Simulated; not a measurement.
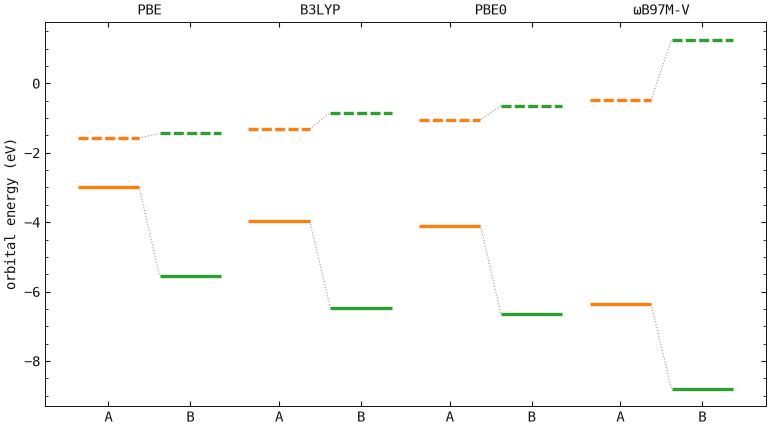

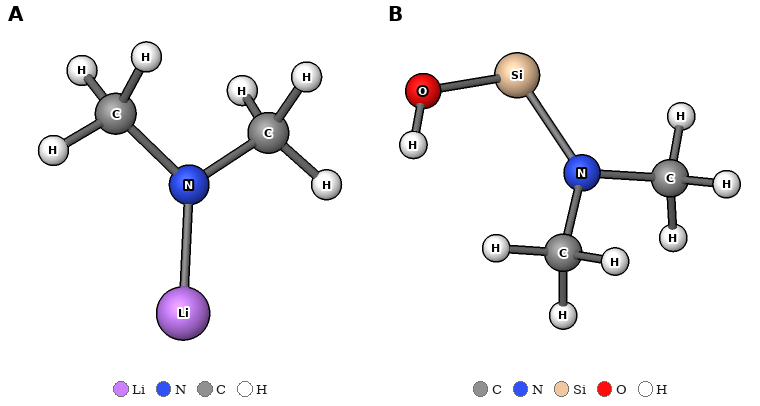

One change: A, C₂H₆LiN (SMILES [Li][N](C)C), becomes B, C₂H₇NOSi (SMILES CN(C)[Si]O). Li on N is replaced by SiHO (bound through Si). HOMO (solid) and LUMO (dashed) computed in def2-TZVPP at PBE0-D4/def2-TZVP geometries, both minima by their frequencies, gas phase. Empty levels above zero depend strongly on the basis.

Q: What does the change do to HOMO and LUMO?

A: PBE: the HOMO falls by 2.56 eV, the LUMO rises by 0.13 eV, and the separation goes from 1.42 to 4.11 eV. B3LYP: the HOMO falls by 2.50 eV, the LUMO rises by 0.47 eV, and the separation goes from 2.66 to 5.62 eV. PBE0: the HOMO falls by 2.54 eV, the LUMO rises by 0.40 eV, and the separation goes from 3.05 to 5.99 eV. ωB97M-V: the HOMO falls by 2.43 eV, the LUMO rises by 1.75 eV, and the separation goes from 5.87 to 10.06 eV.

Q: Do the functionals agree on the effect?

A: They agree on the direction for both levels; the HOMO shift lies between −2.56 and −2.43 eV and the LUMO shift between 0.13 and 1.75 eV, while the separations themselves differ by up to 6.0 eV between functionals.

Caveats: one conformer of each flexible molecule.
